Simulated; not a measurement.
A series of calculations on BNH6SO

Part 1: Relaxation

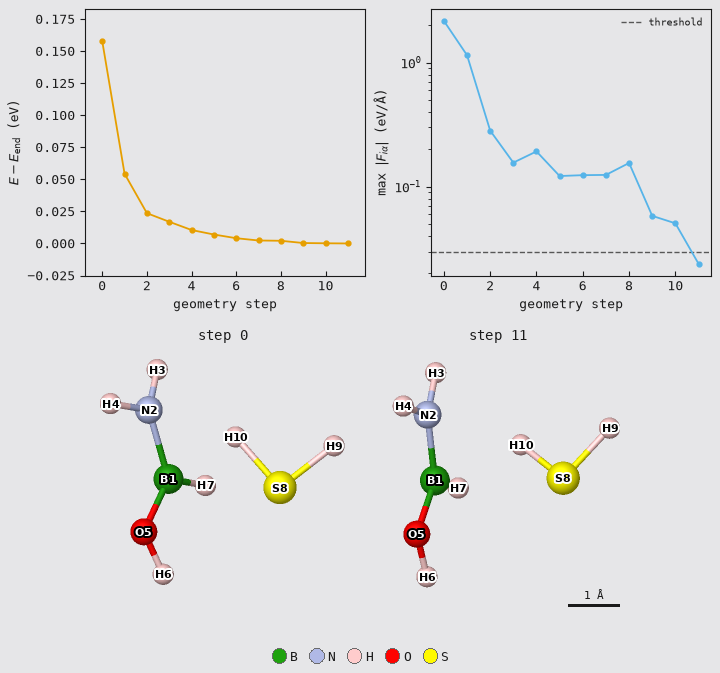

First and last geometry of a relaxation of BNH₆SO, with the history of the run. Style: ball-and-stick. Shown at a tilt.

The run was meant to prepare an end point of a later path (reaction) calculation, from a guessed geometry; whether the relaxed structure still is that end point isn't judged here.

All numbers below come from an electronic-structure code, RKS PBE0-D4/6-31G*. Set-up: no spin polarisation; force threshold 0.03 eV/Å; at most 50 steps.

### Read the history and describe the run.

It converged. H7 moves most after the best rigid fit: 0.53 Å. By element the largest moves are H 0.53 Å, S 0.44 Å, B 0.22 Å, N 0.13 Å, O 0.10 Å. Near-neighbour distances that change, for instance: B1–N2 1.480 → 1.408 Å, S8–H10 1.378 → 1.350 Å, B1–O5 1.360 → 1.370 Å. Over 11 geometry steps the energy falls by 0.158 eV. The largest force component goes from 2.2 to 0.024 eV/Å.

Limits of the set-up: the start holds two separate molecules, 2.3 Å apart at their closest, whose relative position is a soft coordinate.

Part 2: Relaxation

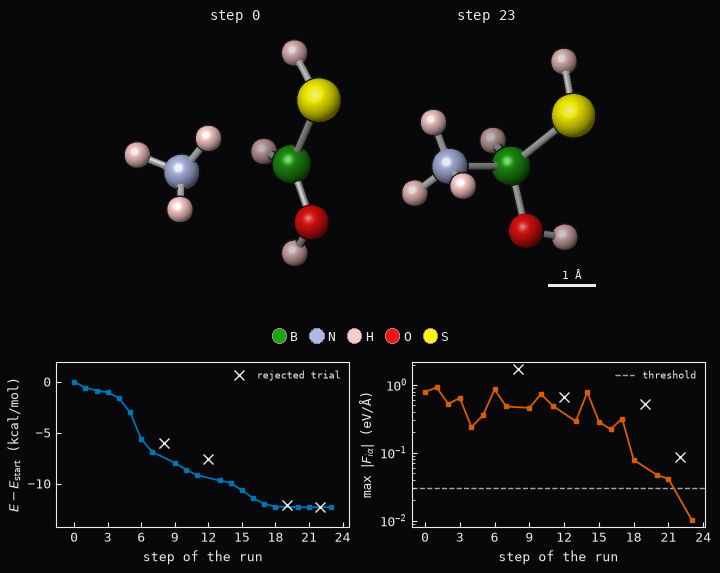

First and last geometry of a relaxation of BNH6SO, with the history of the run. A ball-and-stick model, seen at a tilt.

The run was meant to prepare an end point of a later path (reaction) calculation, from a guessed geometry; whether the relaxed structure still is that end point isn't judged here.

Theory: RKS PBE0-D4/6-31G*. Settings: no spin polarisation; force threshold 0.03 eV/Å; at most 50 steps.

**Read the history and describe the run.**

It converged. After 19 accepted moves (23 points after the start) the energy has fallen by 12.3 kcal/mol. The largest force component goes from 0.79 to 0.01 eV/Å. The line search rejected the trial steps at points 8, 12, 19, 22 of the run, counted from 0. An H atom moves most after the best rigid fit: 1.09 Å. Largest moves by element: H 1.09 Å, O 0.81 Å, B 0.74 Å, N 0.40 Å, S 0.34 Å. Near-neighbour distances that change, for instance: B–N 2.743 → 1.641 Å, B–O 1.352 → 1.427 Å, B–S 1.870 → 1.934 Å, B–H 1.196 → 1.218 Å. New bonds form, among them: B–N (2.74 → 1.64 Å). Among the angles between lasting bonds that change: H–B–S 119.9° → 111.1°, O–B–H 124.4° → 119.7°, H–N–H 107.0° → 109.6°.

Limits of the set-up: the start holds two separate molecules, 2.6 Å apart at their closest, whose relative position is a soft coordinate.

Part 3: Path

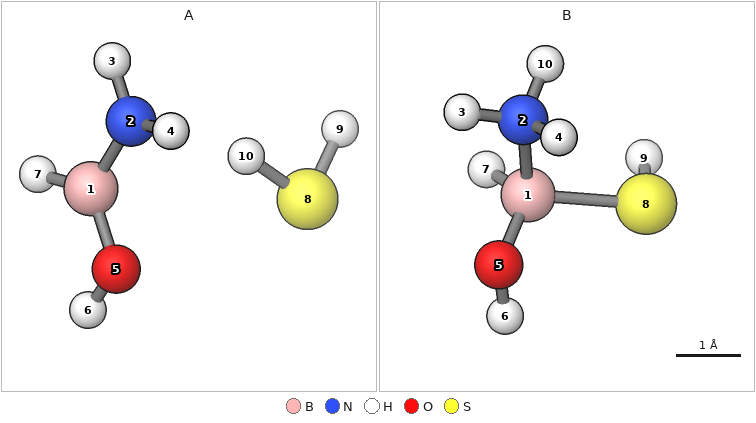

The two relaxed end points of a path for BNH6SO, made up at the start of BNH$_{4}$O and H2S. A ball-and-stick model, seen at a tilt.

Computed with an electronic-structure code, RKS PBE0-D4/6-31G*.

Settings: 9 movable images; climbing image; force threshold 0.03 eV/Å; iteration limit 60.

Start:
```xyz
10

B     0.1557   -0.6564    0.3796
N    -0.0478   -0.3794    1.7453
H    -0.8210   -0.7624    2.2640
H     0.6769    0.0262    2.3209
O     1.3010   -0.1869   -0.2064
H     1.3125   -0.3722   -1.1509
H    -0.6829   -1.2571   -0.2390
S    -0.3173    3.0032    0.3788
H    -1.4301    3.4984    0.9506
H    -0.4348    1.8090    0.9980
```

End:
```xyz
10

B    -0.0708    0.3770    0.2541
N    -0.1317    0.0183    1.8546
H    -0.2187   -0.9894    1.9892
H     0.7425    0.3235    2.2843
O     1.1105   -0.3304   -0.1190
H     1.3382   -0.1166   -1.0298
H    -1.1486    0.0311   -0.1958
S     0.1392    2.2976    0.1564
H    -1.1467    2.6191   -0.0751
H    -0.9016    0.4920    2.3219
```

What barrier does the band find between them, and by what path?

The energy climbs by 89.0 kJ/mol to image 5 and then falls by 102.7 kJ/mol, so the end point sits at −13.7 kJ/mol. Breaking: S8–H10 (1.35 → 1.70 at the top → 3.01 Å). Forming: B1–S8 (3.69 → 2.60 at the top → 1.93 Å), N2–H10 (2.34 → 1.26 at the top → 1.02 Å). The band converged in 17 iterations. The largest component of the band force went from 30 to 0.018 eV/Å. The climbing image converged on the top of the path. Its vibrational analysis gives one imaginary mode (1141i cm⁻¹), as a transition state must have.

Energies of the converged images:

```csv
image,path (Å),E (kJ/mol)
0,0.00,0.0
1,0.66,0.1
2,1.33,0.3
3,1.99,1.2
4,2.65,14.9
5,3.32,89.0
6,3.85,32.5
7,4.39,-4.3
8,4.93,-8.6
9,5.47,-11.9
10,6.01,-13.7
```

The geometry at the top of the path:

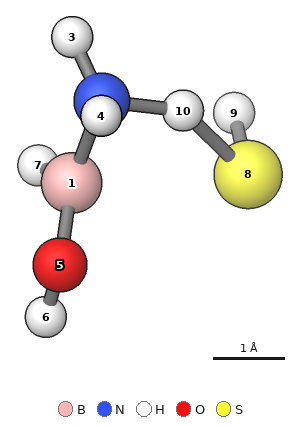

Limits of the set-up: the start holds two separate molecules, 2.3 Å apart at their closest, whose relative position is a soft coordinate.

Wall times: PBE0-D4/6-31G* relaxation (2 runs, 10 atoms), 42 to 88 s each; PBE0-D4/6-31G* vibrational analysis, 2.1 min; PBE0-D4/6-31G* path search (10 atoms), 8.1 min. They ran on one thread of Arm Neoverse V1. Launch command: `dft run input.yaml --threads 1 --pin off --max-ram 2048MiB --backend cpu --events-out ev --progress --plain --runs-dir out`. This isn't a like-for-like benchmark. The hosts were shared, and the program was a development build.
